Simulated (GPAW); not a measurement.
**Solvation calculation, with input and output: CAgClO (part 1 of 2)**

System: CAgClO (Ag(CO)Cl).
Method: LDA (PW92)/sz(dzp), RKS, scalar-relativistic datasets, continuum, electrostatics alone, water's cavity solvent cyclohexane (GPAW 26.7.0).

The geometry comes from this level: GFN2-xTB. Figures and captions count atoms from 1; the log counts them from 0 in places.

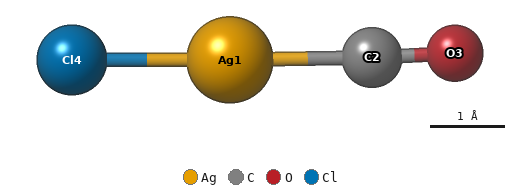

Fig. 1: The input geometry (ball-and-stick view, seen at a tilt; atoms are numbered from 1 in the order of the input). Sticks mark near contacts. Bond lengths as drawn: Ag–C 1.94 Å, Ag–Cl 2.16 Å and C–O 1.13 Å.

Input file (calc.py):
```python
import numpy as np
from ase.io import read
from ase.units import Debye, kcal, mol
from gpaw import GPAW
from gpaw.solvation import EffectivePotentialCavity, GradientSurface, LinearDielectric, Power12Potential, SolvationGPAW

atoms = read('cagclo.xyz')
atoms.set_cell([16.0, 16.0, 16.0])
atoms.center()

gpaw_calc = GPAW(mode='lcao',
                 basis='sz(dzp)',
                 xc='LDA',
                 maxiter=100,
                 occupations={'name': 'fermi-dirac', 'width': 0.05},
                 legacy_gpaw=True,
                 h=0.16,
                 txt='-')
atoms.calc = gpaw_calc
e_gas = atoms.get_potential_energy()
mu_gas = np.linalg.norm(atoms.get_dipole_moment()) / Debye

# Dielectric constant of cyclohexane; cavity of the water model, electrostatics alone
solvent = dict(cavity=EffectivePotentialCavity(effective_potential=Power12Potential(atomic_radii={'H': 1.09}, u0=0.18),
                                               temperature=298.15, surface_calculator=GradientSurface()),
               dielectric=LinearDielectric(epsinf=2.02),
               interactions=[])
gpaw_calc = SolvationGPAW(mode='lcao',
                          basis='sz(dzp)',
                          h=0.16,
                          xc='LDA',
                          occupations={'name': 'fermi-dirac', 'width': 0.05},
                          maxiter=100,
                          txt='-',
                          **solvent)
atoms.calc = gpaw_calc
e_sol = atoms.get_potential_energy()
mu_sol = np.linalg.norm(atoms.get_dipole_moment()) / Debye
dg = (e_sol - e_gas) / (kcal / mol)
print(f'Electrostatic solvation energy: {dg:.2f} kcal/mol')
print(f'Dipole {mu_gas:.3f} D in gas, {mu_sol:.3f} D in solution')
```

File cagclo.xyz:
```
4

Ag    -0.017470     0.015090    -0.714110
C     -0.011390     0.009440     1.226520
O      0.025460    -0.021810     2.358360
Cl     0.003400    -0.002710    -2.870770
```

Run as:
```bash
python calc.py > calc.log
```

Output:
```
___ ___ ___ _ _ _
 |   |   |_  | | | |
 | | | | | . | | | |
 |__ |  _|___|_____|  26.7.0
 |___|_|

units:  Angstrom and eV
cores:  1
OpenMP: False

Versions:
  Python: 3.12.14
  ASE:    3.29.0
  Numpy:  2.5.5
  Scipy:  1.18.1
  Libxc:  7.0.0

        _gpaw.cpython-312-aarch64-linux-gnu.so

Input parameters:
  basis: sz(dzp)
  h: 0.16
  maxiter: 100
  mode: lcao
  occupations: {name: fermi-dirac,
                width: 0.05}

System changes: positions, numbers, cell, pbc, initial_charges, initial_magmoms

Initialize ...

species:
  Ag:
    name:    Silver
    Z:       47.0
    valence: 17
    core:    30
    charge:  0.0  # [|e|]
    file:    Ag.LDA.gz
    compensation charges:
      type: gauss
      rc: 0.40  # [Å]
      lmax: 2
    cutoffs:
      filter: 2.35  # [Å]
      core: 2.19  # [Å]
    projectors
    | kind |    occ | energy [eV] | rcut [Å] |
    |------|--------|-------------|----------|
    |   5s |  1.000 |      -4.708 |    1.286 |
    |   4p |  6.000 |     -58.678 |    1.328 |
    |   5p |  0.000 |      -0.844 |    1.328 |
    |   4d | 10.000 |      -7.664 |    1.180 |
    |    s |        |      22.503 |    1.286 |
    |    d |        |      19.547 |    1.180 |

    LCAO basis set for Ag:
      Name: sz(dzp)
      File: Ag.dzp.basis.gz
      Number of radial functions: 4
      Number of spherical harmonics: 12
        l=0, rc=9.2812 Bohr: 5s-sz confined orbital
        l=1, rc=3.3750 Bohr: 4p-sz confined orbital
        l=1, rc=14.2344 Bohr: 5p-sz confined orbital
        l=2, rc=5.4531 Bohr: 4d-sz confined orbital
      Number of RI-basis functions 0

  C:
    name:    Carbon
    Z:       6.0
    valence: 4
    core:    2
    charge:  0.0  # [|e|]
    file:    C.LDA.gz
    compensation charges:
      type: gauss
      rc: 0.20  # [Å]
      lmax: 2
    cutoffs:
      filter: 1.14  # [Å]
      core: 1.14  # [Å]
    projectors
    | kind |    occ | energy [eV] | rcut [Å] |
    |------|--------|-------------|----------|
    |   2s |  2.000 |     -13.639 |    0.635 |
    |   2p |  2.000 |      -5.414 |    0.635 |
    |    s |        |      13.573 |    0.635 |
    |    p |        |      21.797 |    0.635 |
    |    d |        |       0.000 |    0.635 |

    LCAO basis set for C:
      Name: sz(dzp)
      File: C.dzp.basis.gz
      Number of radial functions: 2
      Number of spherical harmonics: 4
        l=0, rc=5.5469 Bohr: 2s-sz confined orbital
        l=1, rc=6.6719 Bohr: 2p-sz confined orbital
      Number of RI-basis functions 0

  O:
    name:    Oxygen
    Z:       8.0
    valence: 6
    core:    2
    charge:  0.0  # [|e|]
    file:    O.LDA.gz
    compensation charges:
      type: gauss
      rc: 0.21  # [Å]
      lmax: 2
    cutoffs:
      filter: 1.17  # [Å]
      core: 0.83  # [Å]
    projectors
    | kind |    occ | energy [eV] | rcut [Å] |
    |------|--------|-------------|----------|
    |   2s |  2.000 |     -23.752 |    0.688 |
    |   2p |  4.000 |      -9.195 |    0.598 |
    |    s |        |       3.459 |    0.688 |
    |    p |        |      18.016 |    0.598 |
    |    d |        |       0.000 |    0.619 |

    LCAO basis set for O:
      Name: sz(dzp)
      File: O.dzp.basis.gz
      Number of radial functions: 2
      Number of spherical harmonics: 4
        l=0, rc=4.3438 Bohr: 2s-sz confined orbital
        l=1, rc=5.3906 Bohr: 2p-sz confined orbital
      Number of RI-basis functions 0

  Cl:
    name:    Chlorine
    Z:       17.0
    valence: 7
    core:    10
    charge:  0.0  # [|e|]
    file:    Cl.LDA.gz
    compensation charges:
      type: gauss
      rc: 0.25  # [Å]
      lmax: 2
    cutoffs:
      filter: 1.40  # [Å]
      core: 1.49  # [Å]
    projectors
    | kind |    occ | energy [eV] | rcut [Å] |
    |------|--------|-------------|----------|
    |   3s |  2.000 |     -20.688 |    0.794 |
    |   3p |  5.000 |      -8.701 |    0.794 |
    |    s |        |       6.523 |    0.794 |
    |    p |        |      18.511 |    0.794 |
    |    d |        |       0.000 |    0.794 |

    LCAO basis set for Cl:
      Name: sz(dzp)
      File: Cl.dzp.basis.gz
      Number of radial functions: 2
      Number of spherical harmonics: 4
        l=0, rc=5.1719 Bohr: 3s-sz confined orbital
        l=1, rc=6.2656 Bohr: 3p-sz confined orbital
      Number of RI-basis functions 0

Reference energy: -160030.372493  # eV

Spin-paired calculation

Convergence criteria:
 Maximum [total energy] change in last 3 cyles: 0.0005 eV / valence electron
 Maximum integral of absolute [dens]ity change: 0.0001 electrons / valence electron
 Maximum integral of absolute [eigenst]ate change: 4e-08 eV^2 / valence electron
 Maximum number of scf [iter]ations: 100
 (Square brackets indicate name in SCF output, whereas a 'c' in
 the SCF output indicates the quantity has converged.)

Symmetries present (total): 1

  ( 1  0  0)
  ( 0  1  0)
  ( 0  0  1)

1 k-point (Gamma)
1 k-point in the irreducible part of the Brillouin zone
       k-points in crystal coordinates                weights
   0:     0.00000000    0.00000000    0.00000000          1/1

Wave functions: LCAO
  Diagonalizer: Serial LAPACK
  Atomic Correction: dense with blas
  Data-type: float

Occupation numbers: Fermi-Dirac:
  width: 0.0500  # eV

Eigensolver
   LCAO using direct dense diagonalizer

Densities:
  Coarse grid: 100*100*100 grid
  Fine grid: 200*200*200 grid
  Total Charge: 0.000000

Density mixing:
  Method: separate
  Backend: msr1
  Linear mixing parameter: 0.05
  old densities: 10
  Width of damping distribution: 1.1
  Damping of long wavelength oscillations: 1  # (no daming)

Hamiltonian:
  XC and Coulomb potentials evaluated on a 200*200*200 grid
  Using the LDA Exchange-Correlation functional
  Interpolation: tri-quintic (5. degree polynomial)
  Poisson solver: FastPoissonSolver using
    Stencil: 6*3+1=19 point O(h^6) finite-difference Laplacian
    FFT axes: []
    FST axes: [np.int64(0), np.int64(1), np.int64(2)]

Memory estimate:
  Process memory now: 957.01 MiB
  Calculator: 502.47 MiB
    Density: 358.75 MiB
      Arrays: 195.18 MiB
      Localized functions: 15.52 MiB
      Mixer: 148.06 MiB
    Hamiltonian: 128.82 MiB
      Arrays: 127.65 MiB
      XC: 0.00 MiB
      Poisson: 0.00 MiB
      vbar: 1.17 MiB
    Wavefunctions: 14.89 MiB
      C [qnM]: 0.00 MiB
      S, T [2 x qmm]: 0.01 MiB
      P [aqMi]: 0.00 MiB
      BasisFunctions: 14.88 MiB
      Eigensolver: 0.00 MiB

Total number of cores used: 1

Number of atoms: 4
Number of atomic orbitals: 24
Number of bands in calculation: 24
Number of valence electrons: 34
Bands to converge: occupied

... initialized

Initializing position-dependent things.

Density initialized from atomic densities
           .--------------------------------------.
          /|                                      |
         / |                                      |
        /  |                                      |
       /   |                                      |
      /    |                                      |
     /     |                                      |
    /      |                                      |
   /       |                                      |
  /        |                                      |
 *         |                                      |
 |         |                                      |
 |         |              O                       |
 |         |             C                        |
 |         |                                      |
 |         |                                      |
 |         |             Ag                       |
 |         |                                      |
 |         |             Cl                       |
 |         |                                      |
 |         .--------------------------------------.
 |        /                                      /
 |       /                                      /
 |      /                                      /
 |     /                                      /
 |    /                                      /
 |   /                                      /
 |  /                                      /
 | /                                      /
 |/                                      /
 *--------------------------------------*

Atomic positions and initial magnetic moments

Positions:
   0 Ag     7.978535    8.018450    7.542095    ( 0.0000,  0.0000,  0.0000)
   1 C      7.984615    8.012800    9.482725    ( 0.0000,  0.0000,  0.0000)
   2 O      8.021465    7.981550   10.614565    ( 0.0000,  0.0000,  0.0000)
   3 Cl     7.999405    8.000650    5.385435    ( 0.0000,  0.0000,  0.0000)

Unit cell:
           periodic     x           y           z      points  spacing
  1. axis:    no    16.000000    0.000000    0.000000   100     0.1600
  2. axis:    no     0.000000   16.000000    0.000000   100     0.1600
  3. axis:    no     0.000000    0.000000   16.000000   100     0.1600

  Lengths:  16.000000  16.000000  16.000000
  Angles:   90.000000  90.000000  90.000000

Effective grid spacing dv^(1/3) = 0.1600

iter:   1 00:00:06   -16.719500        c
iter:   2 00:00:07   -16.426046        c -1.24
iter:   3 00:00:09   -14.880275        c -1.26
iter:   4 00:00:10   -15.054303        c -1.58
iter:   5 00:00:11   -14.705241        c -1.67
iter:   6 00:00:13   -14.684541        c -2.12
iter:   7 00:00:14   -14.692096        c -2.36
iter:   8 00:00:16   -14.676476c       c -2.22
iter:   9 00:00:17   -14.675657c       c -2.87
iter:  10 00:00:19   -14.675637c       c -3.63
iter:  11 00:00:20   -14.675637c       c -4.47c

Converged after 11 iterations.

Dipole moment: (-0.008802, 0.007497, 0.509206) |e|*Ang

Energy contributions relative to reference atoms: (reference = -160030.372493)

Kinetic:         -5.834539
Potential:       +5.130860
External:        +0.000000
XC:             -14.000424
Entropy (-ST):   -0.000000
Local:           +0.028466
SIC:             +0.000000
--------------------------
Free energy:    -14.675637
Extrapolated:   -14.675637

 Band  Eigenvalues  Occupancy
    0    -62.02799    2.00000
    1    -61.42580    2.00000
    2    -61.42578    2.00000
    3    -33.05591    2.00000
    4    -19.77504    2.00000
    5    -15.97492    2.00000
    6    -14.42997    2.00000
    7    -14.42922    2.00000
    8    -13.64316    2.00000
    9    -10.81805    2.00000
   10    -10.81799    2.00000
   11     -9.83964    2.00000
   12     -9.83896    2.00000
   13     -9.82260    2.00000
   14     -7.69519    2.00000
   15     -7.00981    2.00000
   16     -7.00976    2.00000
   17     -4.73644    0.00000
   18     -4.73573    0.00000
   19     -0.78429    0.00000
   20     -0.39939    0.00000
   21     -0.39290    0.00000
   22      1.89333    0.00000
   23     10.47624    0.00000

Fermi level: -5.87082

Gap: 2.273 eV
Transition (v -> c):
  (s=0, k=0, n=16, [0.00, 0.00, 0.00]) -> (s=0, k=0, n=17, [0.00, 0.00, 0.00])
No difference between direct/indirect transitions

  ___ ___ ___ _ _ _
 |   |   |_  | | | |
 | | | | | . | | | |
 |__ |  _|___|_____|  26.7.0
 |___|_|

units:  Angstrom and eV
cores:  1
OpenMP: False

Versions:
  Python: 3.12.14
  ASE:    3.29.0
  Numpy:  2.5.5
  Scipy:  1.18.1
  Libxc:  7.0.0

        _gpaw.cpython-312-aarch64-linux-gnu.so

Input parameters:
  basis: sz(dzp)
  h: 0.16
  maxiter: 100
  mode: lcao
  occupations: {name: fermi-dirac,
                width: 0.05}

Implicit solvation parameters:
Cavity:  EffectivePotentialCavity
  Surface Calculator: GradientSurface with 3 nn
  Volume Calculator: None
  EffectivePotentialCavity
    Potential: Power12Potential
      u0: 0.18eV
      pbc_cutoff: 1e-06
      tiny: 1e-10
    temperature: 298.15K
Dielectric:
  Type: LinearDielectric
  Solvent dielectric constant: 2.02

Timing:                              incl.     excl.
```

Time and hardware: the GPAW run behind this (4 atoms in its input) took 6.3 min of wall time on one thread of Arm Neoverse V1. The host was shared with other jobs, which can slow a run.
